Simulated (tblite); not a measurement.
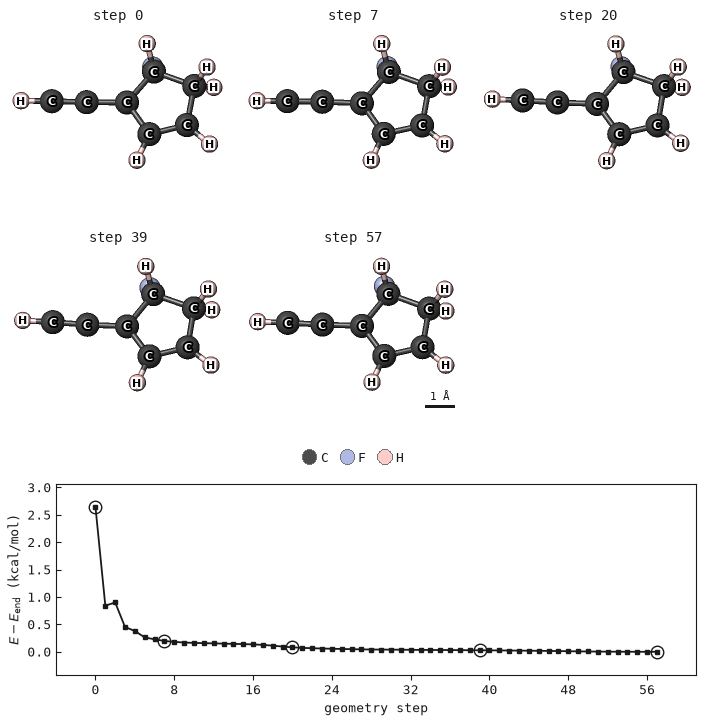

Frames of a relaxation of C7H6F (multiplicity 2), marked on the history of the run. Style: ball-and-stick. Shown at a tilt.

The calculation used GFN2-xTB geometry optimisation, gas phase in tblite 0.8.0. 

What happens along the run?

Answer. The largest move after the best rigid fit is that of the F atom, 0.16 Å. By element the largest moves are F 0.16 Å, H 0.16 Å, C 0.09 Å. Among the contacts that change: C–C 1.453 → 1.403 Å, C–F 1.356 → 1.388 Å, C–C 1.398 → 1.378 Å, C–C 1.341 → 1.360 Å. Among the angles between lasting bonds that change: C–C–C 127.4° → 123.3°, C–C–C 123.7° → 127.6°, F–C–H 107.7° → 104.8°. After 57 geometry steps the energy has fallen by 2.64 kcal/mol. Cost: 0.31 s on 1 thread of Arm Neoverse V1, on a shared host. From step 0 to 7: C and H atoms move most (0.03 Å), energy −2.44 kcal/mol. From step 7 to 20: an H atom moves most (0.08 Å), energy −0.12 kcal/mol. From step 20 to 39: F and H atoms move most (0.05 Å), energy −0.05 kcal/mol. From step 39 to 57: an H atom moves most (0.07 Å), energy −0.03 kcal/mol.

```json
{"step": "0", "E − E(0), kcal/mol": "0.00"}
{"step": "1", "E − E(0), kcal/mol": "-1.80"}
{"step": "2", "E − E(0), kcal/mol": "-1.74"}
{"step": "3", "E − E(0), kcal/mol": "-2.19"}
{"step": "4", "E − E(0), kcal/mol": "-2.26"}
{"step": "5", "E − E(0), kcal/mol": "-2.38"}
{"step": "6", "E − E(0), kcal/mol": "-2.41"}
{"step": "7", "E − E(0), kcal/mol": "-2.44"}
{"step": "8", "E − E(0), kcal/mol": "-2.46"}
{"step": "9", "E − E(0), kcal/mol": "-2.47"}
{"step": "10", "E − E(0), kcal/mol": "-2.48"}
{"step": "12", "E − E(0), kcal/mol": "-2.49"}
{"step": "15", "E − E(0), kcal/mol": "-2.50"}
{"step": "17", "E − E(0), kcal/mol": "-2.52"}
{"step": "20", "E − E(0), kcal/mol": "-2.56"}
{"step": "22", "E − E(0), kcal/mol": "-2.58"}
{"step": "25", "E − E(0), kcal/mol": "-2.59"}
{"step": "27", "E − E(0), kcal/mol": "-2.60"}
{"step": "30", "E − E(0), kcal/mol": "-2.60"}
{"step": "32", "E − E(0), kcal/mol": "-2.61"}
{"step": "35", "E − E(0), kcal/mol": "-2.61"}
{"step": "37", "E − E(0), kcal/mol": "-2.61"}
{"step": "40", "E − E(0), kcal/mol": "-2.62"}
{"step": "42", "E − E(0), kcal/mol": "-2.62"}
{"step": "45", "E − E(0), kcal/mol": "-2.62"}
{"step": "47", "E − E(0), kcal/mol": "-2.63"}
{"step": "50", "E − E(0), kcal/mol": "-2.64"}
{"step": "52", "E − E(0), kcal/mol": "-2.64"}
{"step": "55", "E − E(0), kcal/mol": "-2.64"}
{"step": "57", "E − E(0), kcal/mol": "-2.64"}
```
